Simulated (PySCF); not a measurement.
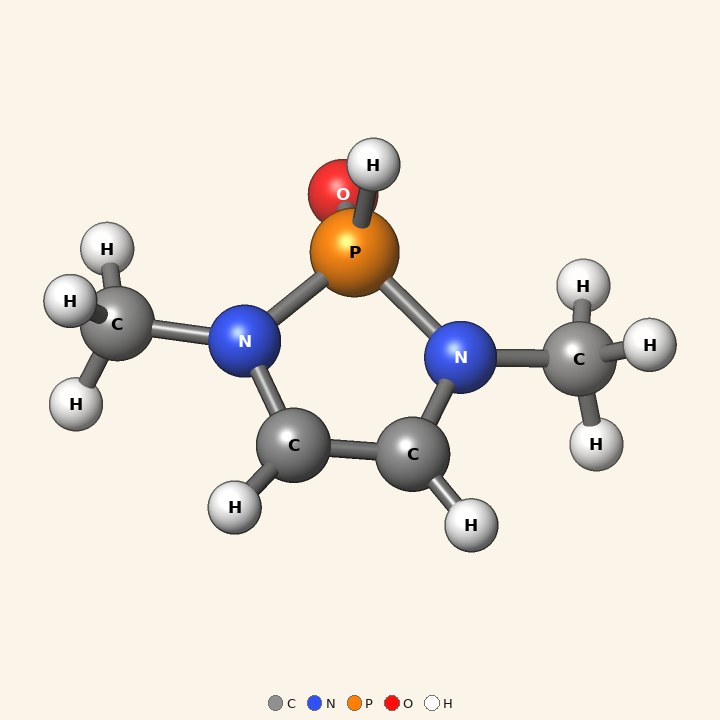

Computed geometry: GFN2-xTB optimisation. No frequency run is at hand to confirm it as a minimum. Method: PBE0/def2-SVPD, gas phase (PySCF 2.14.0). Excitations: vertical, linear response.

What does the calculation give?

The species is C4H9N2OP (`CN1C=CN(C)[PH]1=O`).
- dipole moment: 3.51 D
- HOMO energy (Kohn–Sham orbital): −5.56 eV
- LUMO energy (Kohn–Sham orbital): 0.34 eV
- HOMO–LUMO gap: 5.90 eV
- mean static polarisability: 87.1 bohr³
- lowest vertical singlet excitation: 4.91 eV
- its oscillator strength: 0.080
- brightest of the 6 lowest singlets: 6.38 eV
- its oscillator strength: 0.11

The geometry is semi-empirical. Around P such bond lengths and angles can be off by a tenth of an ångström or more and by several degrees, and values that hang on the shape move with them.

Timing: a run of the TDDFT PBE0/def2-SVPD calculation behind this (17 atoms in its input) took 46 s on one thread of Arm Neoverse V1, with a peak memory of 0.93 GiB. The host was shared with other jobs, which can slow a run.
